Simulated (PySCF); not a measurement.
## Run report: C2H7Ga, frequency calculation

The run: frequency calculation of C2H7Ga. Method and program: PBE0-D3(BJ)/def2-SVPD harmonic vibrations by differences of gradients, gas phase (PySCF 2.14.0).

The geometry comes from this level: PBE0-D3(BJ)/def2-TZVPD.

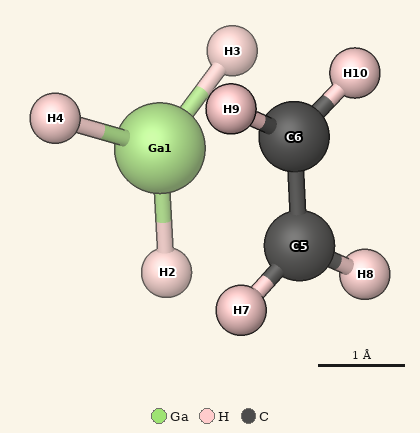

The input geometry (ball-and-stick view, seen at a tilt; atoms are numbered from 1 in the order of the input). Sticks mark near contacts.

**Key numbers**

```csv
quantity,value
outcome,converged
total energy,−2004.563972 hartree
hardware,"1 CPU thread, shared host"
wall time,5.6 min
peak memory,0.75 GiB
```

**Input file**
```
{"job": {"kind": "irdft", "xc": "PBE0", "basis": "def2-SVPD", "disp": "d3bj", "grid": 2}, "charge": 0, "multiplicity": 1, "parts": [{"atoms": "0-3", "charge": 0, "multiplicity": 1}, {"atoms": "4-9", "charge": 0, "multiplicity": 1}]}
Ga    -0.117267    -0.346115     0.153317
H     -1.661989    -0.496155    -0.122248
H      0.829660    -0.100778    -1.077441
H      0.346594     0.014984     1.611059
C     -0.390582    -2.895801     0.270252
C      0.922102    -2.686539     0.420190
H     -1.061158    -2.928926     1.121437
H     -0.827660    -3.086701    -0.703296
H      1.363580    -2.538840     1.398782
H      1.596326    -2.698122    -0.428220
```

The first line tells a small driver script what to run in PySCF; the rest is the geometry in Å.

Command:
```bash
OMP_NUM_THREADS=1 python <driver script> task.json out
```

**What the program printed**
```
coarse grid: 35080 points
cycle   1  E = -2004.5369812694  dE = -5.712e-01  |g| = 4.539e-01  |ddm| = 3.638e+00
cycle   2  E = -2004.5318633832  dE =  5.118e-03  |g| = 5.344e-01  |ddm| = 7.626e-01
cycle   3  E = -2004.5638556607  dE = -3.199e-02  |g| = 2.488e-02  |ddm| = 4.600e-01
cycle   4  E = -2004.5639946301  dE = -1.390e-04  |g| = 5.672e-03  |ddm| = 4.191e-02
cycle   5  E = -2004.5640018790  dE = -7.249e-06  |g| = 2.254e-03  |ddm| = 1.153e-02
final grid: 73312 points
cycle   6  E = -2004.5639702653  dE =  3.494e-07  |g| = 2.613e-03  |ddm| = 8.575e-03
cycle   7  E = -2004.5639694033  dE =  8.620e-07  |g| = 3.198e-03  |ddm| = 7.071e-03
cycle   8  E = -2004.5639721420  dE = -2.739e-06  |g| = 3.275e-04  |ddm| = 3.875e-03
cycle   9  E = -2004.5639721712  dE = -2.928e-08  |g| = 1.940e-05  |ddm| = 3.955e-04
cycle  10  E = -2004.5639721714  dE = -1.164e-10  |g| = 4.198e-06  |ddm| = 3.875e-05
```

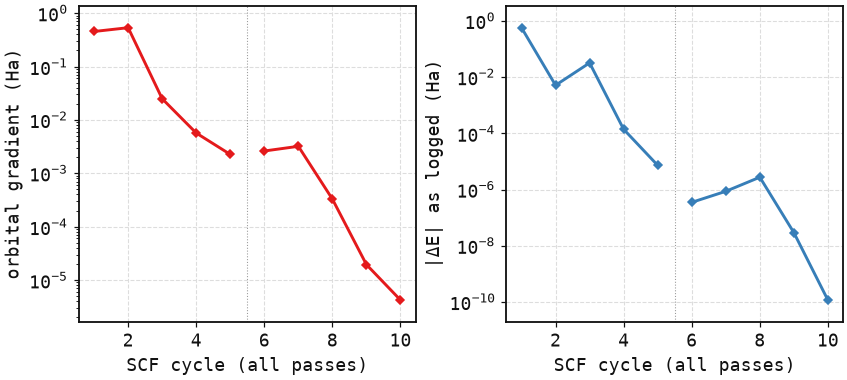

Convergence of the self-consistent field: orbital gradient and size of the energy change against the SCF cycle. The dotted line marks the change from a coarse to the final integration grid. The first 5 cycles use a coarse grid, the final grid takes over at cycle 6, and the field converges after 10 cycles in all.

```
converged SCF energy = -2004.5639721714

mode    cm-1     km/mol
  1    -122.6      0.23
  2     170.4     10.31
  3     212.5      0.36
  4     257.7      0.27
  5     451.1      2.53
  6     459.2      7.39
  7     718.8    300.62
  8     742.3    111.24
  9     750.4    108.86
 10     783.3      1.92
 11     961.6     40.70
 12     968.6     51.22
 13    1027.1      0.38
 14    1198.9      0.04
 15    1357.4      0.33
 16    1433.2     13.81
 17    1680.8      1.36
 18    1936.5    199.17
 19    1956.4    249.98
 20    1963.0     37.56
 21    3227.1      0.03
 22    3238.0      0.28
 23    3325.2      0.05
 24    3349.9      0.09
```

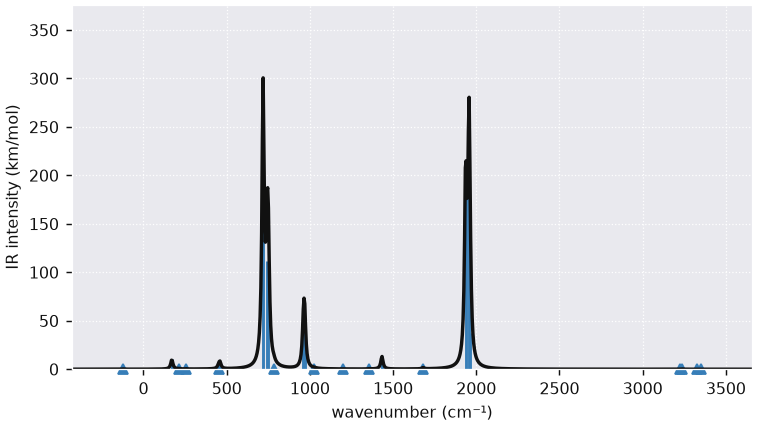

Harmonic infrared spectrum, unscaled: sticks (degenerate modes added up, dark ones marked on the axis) with a Lorentzian envelope of 16 cm⁻¹ full width, scaled to the tallest stick; imaginary modes are drawn at negative wavenumbers. 24 modes from 123i to 3350 cm⁻¹, 1 imaginary beyond 8i (123i cm⁻¹): a first-order saddle point, if the geometry is stationary. The strongest line is at 719 cm⁻¹ (301 km/mol).

Hardware: one thread of Intel Xeon 6975P-C. The machine was shared with other jobs.
